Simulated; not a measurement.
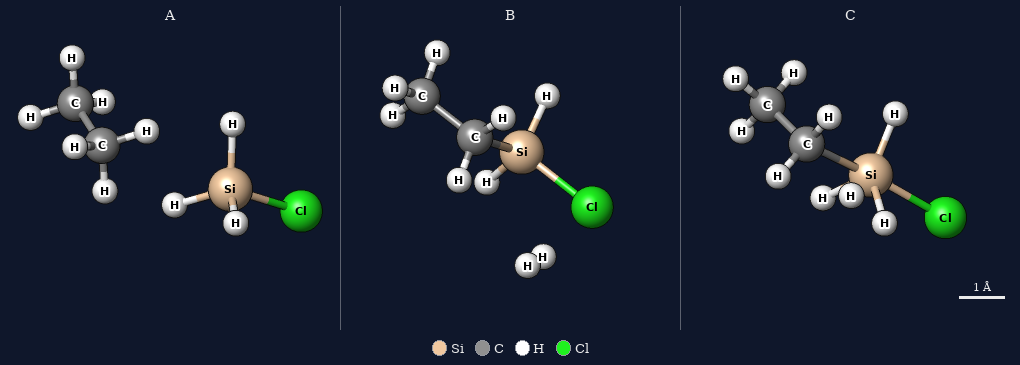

Three geometries of C₂H₉ClSi: a saddle point and the two minima that it joins, in shuffled order. The picture is a ball-and-stick view, seen from a free direction. Sticks join atoms that are closer than about 1.2 times the sum of their covalent radii (a little more with hydrogen).

Stationary points at PBE0-D4/def2-TZVP, single-point energies with CCSD(T)/CBS, BLYP-D4, SPW92 (LDA), wB97M-V, RPA@PBE, PBE0-D4 (def2-TZVPP where no basis is named). The energies are electronic, without zero-point or thermal terms, and both ends are the minima reached downhill from the saddle, with any fragments still in contact. CCSD(T)/CBS stands for a frozen-core estimate: MP2 correlation extrapolated from def2-TZVPP and def2-QZVPP, CCSD(T) minus MP2 from the smaller set.

Which frame is the transition state, what reaction does it lead through, and what barrier is to be expected?

Frame C is the saddle point. Counted by bonded pieces, B holds C₂H₇ClSi + H₂ and A holds C₂H₆ + SiH₃Cl. From B over the saddle to A, bonds form: H–Si (4.02 → 1.69 → 1.48 Å), C–H (3.89 → 1.53 → 1.09 Å). Bonds break: C–Si (1.86 → 2.13 → 3.64 Å), H–H (0.75 → 0.99 → 3.04 Å). The saddle has one imaginary mode, 1331i cm⁻¹. With CCSD(T)/CBS the barrier is 69.3 kcal/mol from B and 75.0 kcal/mol from A, and A lies 5.6 kcal/mol below B.

```tsv
level	barrier from B (kcal/mol)	barrier from A (kcal/mol)	A less B (kcal/mol)
CCSD(T)/CBS	69.3	75.0	−5.6
BLYP-D4	65.9	71.5	−5.5
SPW92 (LDA)	50.6	55.7	−5.0
wB97M-V	68.6	74.2	−5.6
RPA@PBE	70.4	77.2	−6.8
PBE0-D4	63.8	69.5	−5.7
```

Against CCSD(T)/CBS, wB97M-V comes closest on the barrier from B (−0.7 kcal/mol) and SPW92 (LDA) misses most (−18.7 kcal/mol).

Limits of the set-up: the start holds two separate molecules, 2.9 Å apart at their closest, whose relative position is a soft coordinate.

Timing: 18 of the runs behind this (inputs of 13 atoms) took 0.6 to 71 s of wall time each (median 1.7 s), on 8 threads of Intel Xeon 6975P-C. Among them: BLYP-D4/def2-TZVPP (3 runs), 0.85 to 1 s each; PBE0-D4/def2-TZVPP (3 runs), 1.1 to 1.4 s each; wB97M-V/def2-TZVPP (3 runs), 2.6 to 3.1 s each; PBE0-D4/def2-TZVP vibrational analysis (3 runs), 57 to 71 s each. The times give a sense of scale, and aren't a controlled comparison. The hosts were shared, so the times are rough. The program was a development build.
